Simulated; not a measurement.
# Interface layers in NbN/MoS2/NbN, part 5 of 7

Aim: how does a layer inserted at one face change the conductance of NbN/MoS2/NbN? Both electrodes are NbN rock salt(111); the barrier is MoS2 2H layers (two layers in the relaxed core). In the first transport cell, after relaxation, the nearest pair of electrode and barrier is N–S at 3.30 Å, at a slant, too long for a bond, at the lower face and N–S at 3.30 Å, at a slant, too long for a bond, at the upper one. A gap without bonds adds to the barrier. Added layers are forced onto the same net, whatever their own spacing. All share a net of side 3.125 Å, which strains the lower electrode by +0.0 % and the barrier by -1.4 %, against typed lattice constants near PBE's. The first steps treat the bulk electrodes alone.

PBE+D3(BJ) DFT, plane waves, PAW files (the session's first sound run).

So far, transmission at the Fermi level (a spin, zone mean): step 4 (T(E) of the junction, inserted clean, atomic planes in the barrier 6) 4.8e-4; step 5 (conductance on a fine mesh, inserted clean, atomic planes in the barrier 6) 0.00599. Also channels of the lower lead: step 4 1.76; step 5 1.82.

### 7. T(E) of the junction, inserted 1 monolayer of Mn at the left face, gap between the electrodes 14.72 Å

This step: PBE DFT, plane waves, PAW files; ballistic transmission by layer matching between semi-infinite leads.

System of this step: NbN/1 monolayer of Mn/MoS2/NbN. The cell holds 37 atoms: 16 N, 14 Nb, 1 Mn, 4 S and 2 Mo. Cell: a = 3.125 Å, b = 3.125 Å, c = 63.438 Å, α = 90.0°, β = 90.0°, γ = 120.0°. Regions: left electrode, 15 atoms (8 N and 7 Nb); barrier, 7 atoms (1 Mn, 4 S and 2 Mo); right electrode, 15 atoms (8 N and 7 Nb). Vacuum lies along c.

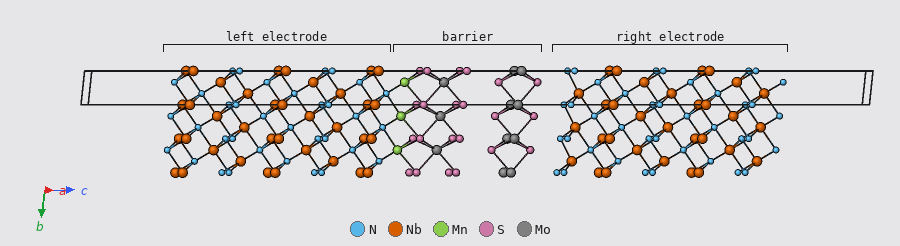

The cell of this step (nitrogen blue, niobium orange, manganese green, sulfur pink, molybdenum grey). Bonds to atoms that aren't drawn are left out. 1×3×1 cells are drawn. Some periodic images of atoms are drawn too.

A wide window again for the changed junction, to set beside the clean one.

Contents of input.yaml:

```yaml
crystal:
  lattice:
    - [3.125, 0.0, 0.0]
    - [-1.5625, 2.7063293868, 0.0]
    - [0.0, 0.0, 63.4378132463]
  atoms:
    - { symbol: "N", position: [0.66666667, 0.33333333, 0.1103442827] }
    - { symbol: Nb, position: [0.0, 0.0, 0.1301060148] }
    - { symbol: "N", position: [0.33333333, 0.66666667, 0.1498677468] }
    - { symbol: Nb, position: [0.66666667, 0.33333333, 0.1696294789] }
    - { symbol: "N", position: [0.0, 0.0, 0.189391211] }
    - { symbol: Nb, position: [0.33333333, 0.66666667, 0.209152943] }
    - { symbol: "N", position: [0.66666667, 0.33333333, 0.2289146751] }
    - { symbol: Nb, position: [0.0, 0.0, 0.2486764072] }
    - { symbol: "N", position: [0.33333333, 0.66666667, 0.2684381392] }
    - { symbol: Nb, position: [0.66666667, 0.33333333, 0.2881998713] }
    - { symbol: "N", position: [0.0, 0.0, 0.3079616034] }
    - { symbol: Nb, position: [0.33333333, 0.66666667, 0.3277233354] }
    - { symbol: "N", position: [0.66666667, 0.33333333, 0.3474850675] }
    - { symbol: Nb, position: [0.0, 0.0, 0.3672467996] }
    - { symbol: "N", position: [0.33333333, 0.66666667, 0.3861177113] }
    - { symbol: Mn, position: [0.66666667, 0.33333333, 0.4049907688], spin: 3.5 }
    - { symbol: S, position: [0.0, 0.0, 0.4294179597] }
    - { symbol: Mo, position: [0.66666667, 0.33333333, 0.4553637473] }
    - { symbol: S, position: [0.0, 0.0, 0.480146821] }
    - { symbol: S, position: [0.66666667, 0.33333333, 0.5254457195] }
    - { symbol: Mo, position: [0.0, 0.0, 0.5502261952] }
    - { symbol: S, position: [0.66666667, 0.33333333, 0.5750492879] }
    - { symbol: "N", position: [0.0, 0.0, 0.6181878142] }
    - { symbol: Nb, position: [0.33333333, 0.66666667, 0.6327532004] }
    - { symbol: "N", position: [0.66666667, 0.33333333, 0.6525149325] }
    - { symbol: Nb, position: [0.0, 0.0, 0.6722766646] }
    - { symbol: "N", position: [0.33333333, 0.66666667, 0.6920383966] }
    - { symbol: Nb, position: [0.66666667, 0.33333333, 0.7118001287] }
    - { symbol: "N", position: [0.0, 0.0, 0.7315618608] }
    - { symbol: Nb, position: [0.33333333, 0.66666667, 0.7513235928] }
    - { symbol: "N", position: [0.66666667, 0.33333333, 0.7710853249] }
    - { symbol: Nb, position: [0.0, 0.0, 0.790847057] }
    - { symbol: "N", position: [0.33333333, 0.66666667, 0.810608789] }
    - { symbol: Nb, position: [0.66666667, 0.33333333, 0.8303705211] }
    - { symbol: "N", position: [0.0, 0.0, 0.8501322532] }
    - { symbol: Nb, position: [0.33333333, 0.66666667, 0.8698939852] }
    - { symbol: "N", position: [0.66666667, 0.33333333, 0.8896557173] }
magnetization:
  spin_polarized: true
kpoints:
  mp_grid: { grid: [12, 12, 1] }
scf:
  occupations: { method: fermi_dirac, width: 0.1 }
  max_iter: 150
hamiltonian:
  xc: pbe
output:
  transmission:
    kmesh: [12, 12]
    e_range: [-2, 3]
    de: 0.1
    leads: [[6, 8], [29, 31]]
  dos: { projected: true, e_range: [-6, 5], de: 0.05 }
  write_potential: true
  write_density: true
  volumetric_format: npy
  elf: true
```

The run is started by

```console
> dft run input.yaml --threads 8 --pin off --max-ram 24576MiB --backend cpu --events-out ev --progress --plain --runs-dir out
```

Numbers of over 12 decimals in the logs are rounded to 6 here.

What it wrote:

```text
[...]
Crystal: 37 atoms, lattice volume = 536.511 Å³
Basis set: ecut = 420 eV, 10401 PW (Γ)
Bands: 204, of which v1, the nominal top of the filled ones, is band 165 counted from 1 (164 counted from 0)
Symmetry: 6 space group operations
[...]
k-points: 19 of 144 (time reversal used)
[...]
Starting moments: Σ|m| = 3.5 μB on 1 of 37 sites
[...]
SCF iter   1: F=—  HF=-87381.875321 eV  |F-HF|=—  |Δ(HF+E_count)|=         —  Δρ=8.89e-2 (↑8.89e-2 ↓8.89e-2)  dr2=3.33e2  dr2_m=1.72e-1  M=3.793 μB ∫|m|=3.966 μB  β_m=0.30  ethr=3.10e-3  ⟨swp⟩=8.6  Hψ=38316  notcnv=0  defer=2
[...]
SCF iter  16: F=-87324.398730 eV  HF=-87324.398730 eV  |F-HF|=3.01e-8  |Δ(HF+E_count)|=  4.51e-10  Δρ=9.28e-7 (↑7.32e-7 ↓9.28e-7)  dr2=3.38e-8  dr2_m=2.79e-9  M=3.243 μB ∫|m|=3.598 μB  ethr=3.04e-11  ⟨swp⟩=9.2  Hψ=29835  notcnv=0
SCF 1 converged in 16 iterations: F = -87324.398730 eV  dr2 = 3.38e-8
[...]
transmission: 255 of 2470 steps passed
transmission: 502 of 2470 steps passed
[...]
transmission: 2470 of 2470 steps passed
[...]
SCF converged after 16 iterations
Magnetization: 3.2431 μB (166.1216 up, 162.8784 down)
Absolute magnetization: 3.6060 μB (∫|ρ↑−ρ↓|, with the PAW one-centre terms)
[...]
Per-site moments (μB) at R_I (Å): [(-0.00165433, 0.906264), (0.00169426, 0.906264), (0.00112946, 0.906264), (0.00380752, 0.906264), (0.000958685, 0.906264), (0.000343119, 0.906264), (-1.9831273542865724e-5, 0.906264), (-0.00066788, 0.906264), (0.00214674, 0.906264), (0.013521, 0.906264), (0.00353764, 0.906264), (-0.00530776, 0.906264), (-0.00671074, 0.906264), (-0.012256, 0.893167), (0.070259, 0.893167), (2.906535, 0 [...]
Free energy (F): -87324.398730 eV
[...]
Internal energy: -87323.892439 eV  (E = F + TS)
E sigma→0 (E₀):  -87324.145585 eV
Entropy (-TS):   -0.506291 eV (-13.684 meV/atom)
Fermi energy:    12.702763 eV
[...]
--- Band table (eV; the first three rows and the last of 38) ---
  k-point 0 ↑: bands = [... 161 lower, 11.4065, 11.4065, 11.4752, 11.6630, 11.7677, 11.8478, 11.8478, 11.9155, ... 35 higher]
  k-point 1 ↑: bands = [... 161 lower, 11.6330, 11.6624, 11.7088, 11.8090, 11.9008, 11.9609, 12.0239, 12.0664, ... 35 higher]
  k-point 2 ↑: bands = [... 161 lower, 11.8177, 11.8456, 11.9912, 12.0104, 12.0487, 12.0646, 12.4290, 12.4990, ... 35 higher]
  k-point 18 ↓: bands = [... 161 lower, 12.6850, 12.7166, 12.8315, 13.0875, 13.1214, 13.1344, 13.2721, 13.2827, ... 35 higher]
--- Transmission ---
  basis      : 73 plane waves across, 65 finite elements along
  points     : 19, standing for a mesh of 12 x 12
[...]
channels       : 1.763889e0 up, 1.763889e0 down
[...]
slowest decay  : 0.0260 /Å at (0.3333, 0.3333)
[...]
channels       : 1.763889e0 up, 1.763889e0 down
[...]
slowest decay  : 0.0261 /Å at (0.3333, 0.3333)
  junction   : crystal 0 to crystal 1, 15.66 to 47.55 Å
    transmission   : 2.863483e-4 up, 1.031918e-3 down
[...]
```

The job ended after 4.5 min (8 threads of Arm Neoverse V2, shared host; peak memory 7 GiB; 34 min of CPU time).

This step gave:

```yaml
free_energy: -87324.3987 eV
fermi_energy: 12.70 eV
magnetization: 3.243 μB
absolute_magnetization: 3.606 μB
transmission_at_the_fermi_level_spin_up: 2.86e-4
transmission_at_the_fermi_level_spin_down: 0.001032
potential_step_in_the_lower_lead: 67.6 meV
potential_step_in_the_upper_lead: 26 meV
```

Each spin. Table of transmission, zone mean by energy, zero at the Fermi level:

```
energy (eV)  transmission, up  transmission, down
      -2.00            0.0158              0.0144
      -1.70            0.0339             0.00676
      -1.60            0.0809              0.0275
      -1.40            0.0484              0.0192
      -1.20            0.0626              0.0111
      -1.10            0.0174             0.00472
      -0.80            0.0406              0.0193
      -0.50           0.00712             0.00644
      -0.20           0.00111             0.00217
       0.00            2.9e-4             0.00103
       0.10            6.5e-4              8.9e-4
       0.40            0.0100             0.00405
       0.60           0.00427             0.00469
       0.90           0.00184              0.0100
       1.20            0.0124              0.0453
       1.30             0.111              0.0900
       1.50            0.0858              0.0919
       1.70            0.0777               0.226
       1.80            0.0517               0.152
       2.10            0.0390               0.124
       2.40           0.00735              0.0635
       2.70            0.0547              0.0270
       3.00           0.00156              0.0153
```

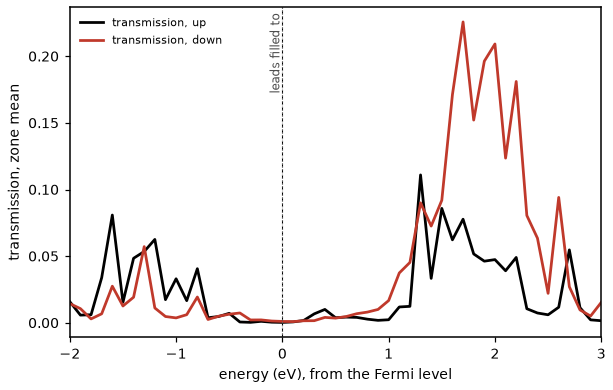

Transmission, zone mean, plotted against energy.

Each spin. The open channels, zone mean by energy, zero at the Fermi level:

```
energy (eV)  lower lead, up  upper lead, up  lower lead, down  upper lead, down
     -2.000           0.951           0.951             0.951             0.951
     -1.500            1.33            1.33              1.33              1.33
     -1.000            1.46            1.46              1.46              1.46
     -0.500            1.83            1.83              1.83              1.83
      0.000            1.76            1.76              1.76              1.76
      0.500            1.93            1.93              1.93              1.93
      1.000            2.31            2.31              2.31              2.31
      1.500            2.66            2.66              2.66              2.66
      2.000            2.65            2.65              2.65              2.65
      2.500            1.70            1.70              1.70              1.70
      3.000            1.16            1.16              1.16              1.16
```

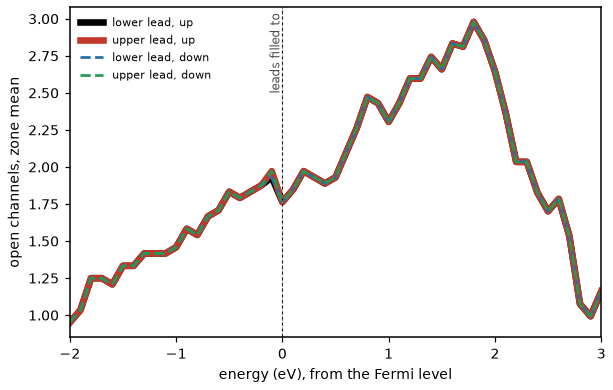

Open channels, zone mean against energy.

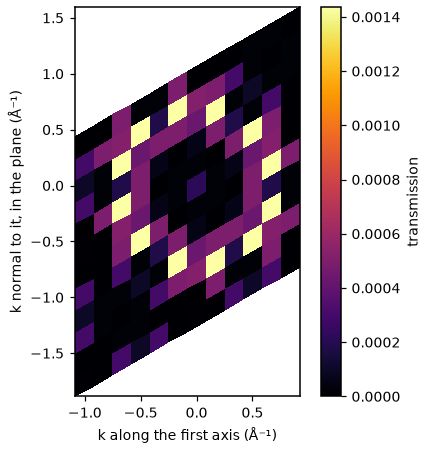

Transmission over k1 and k2. At 0.0000 eV from the Fermi level, spin up.

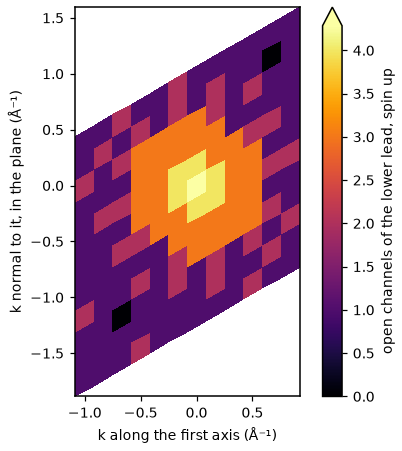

Open channels of the lower lead, spin up over k1 and k2. At 0.0000 eV from the Fermi level, spin up.

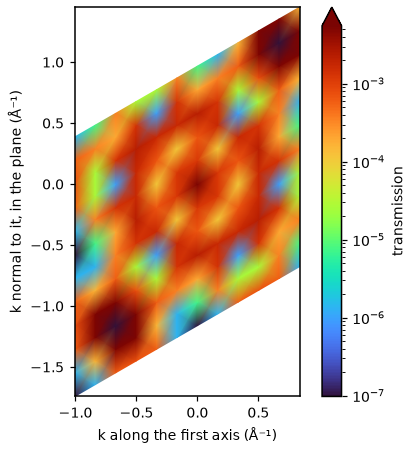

Transmission over k1 and k2. At 0.0000 eV from the Fermi level, spin dn; zeros and values more than six decades under the largest are shown at that floor.

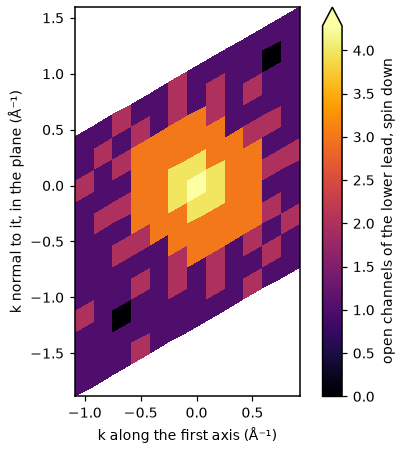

Open channels of the lower lead, spin down over k1 and k2. At 0.0000 eV from the Fermi level, spin dn.

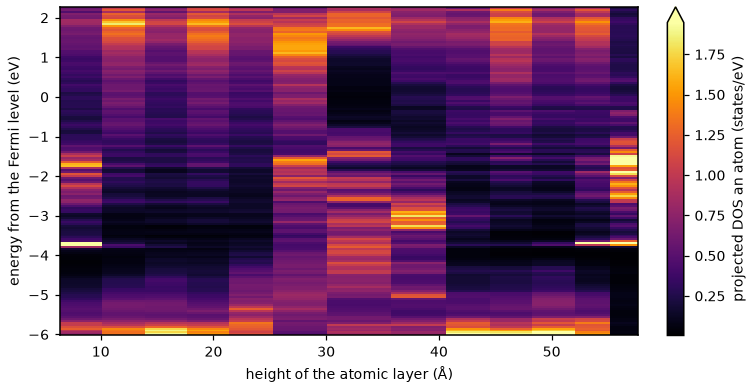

Projected DOS an atom over height of the atomic layer and energy from the Fermi level. Layers: N Nb N Nb N Nb N Nb N Nb N Nb N Nb N Mn S Mo S S Mo S N Nb N Nb N Nb N Nb N Nb N Nb N Nb N; projections on atoms miss part of the total, and the computed bands can run out at the top of the range; a column is the mean of 3 neighbouring layers, the last of those left over.

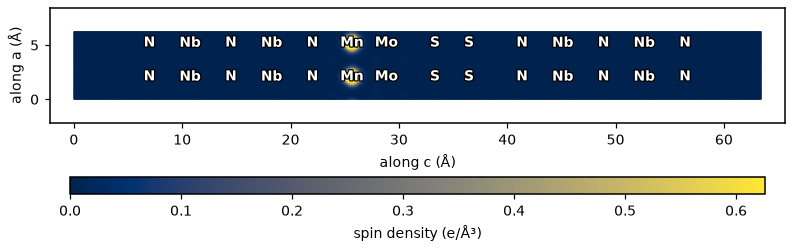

Spin density in the ca plane at fractional y = 0.333, with atoms of N and Nb and Mn and Mo and S within 0.2 Å of it.

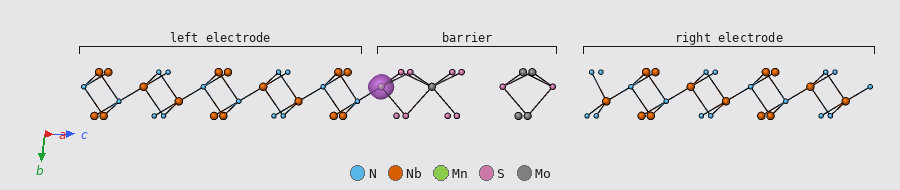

Surface of spin density = 0.33 e/Å³, which holds about 70 % of the integral of its size. Bonds to atoms that aren't drawn are left out.

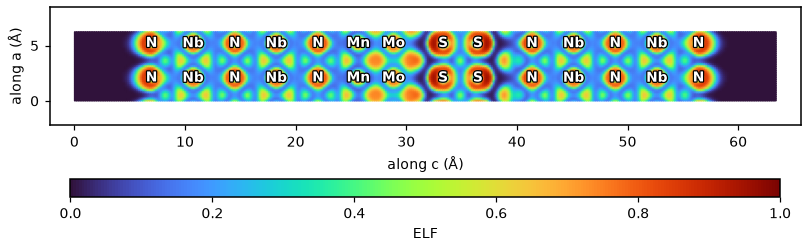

ELF in the ca plane at fractional y = 0.333, with atoms of N and Nb and Mn and Mo and S within 0.2 Å of it. It is the smooth field of the valence electrons, not physical close to the nuclei.

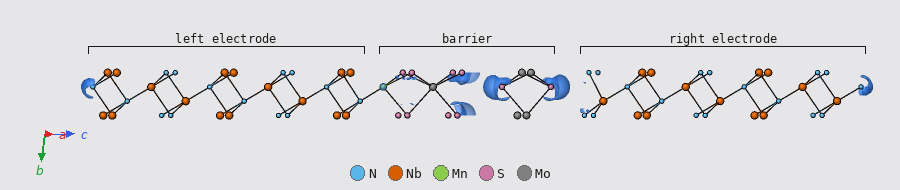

Surface of ELF = 0.85. Bonds to atoms that aren't drawn are left out.

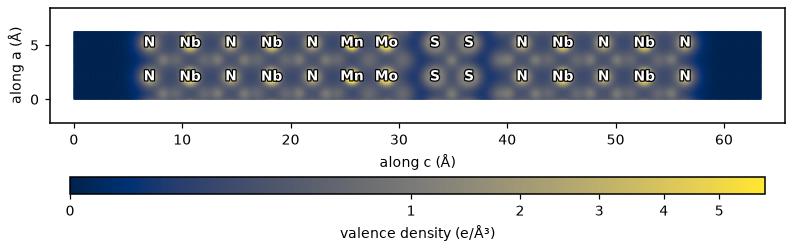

Valence density in the ca plane at fractional y = 0.333, with atoms of N and Nb and Mn and Mo and S within 0.2 Å of it. It is the smooth field of the valence electrons, not physical close to the nuclei. The colour scale is stretched toward low values.

At the Fermi level the transmission is 2.9e-4 (up) and 0.0010 (down), as a zone mean for one spin on this coarse mesh. In the worse lead the potential repeats within 68 meV, which the program flags as too much for a lead, so G carries that doubt.

[end of part 5 of 7]

[Logs are printed without paths, hosts, clocks, repeated set-up lines and the standing remarks that a program may print on its own settings, such as how far it seeks lower states.]

[Hosts, paths, dates, database ids (printed as entryN), source tags and the programs' standing remarks are cut or masked in the printed files.]
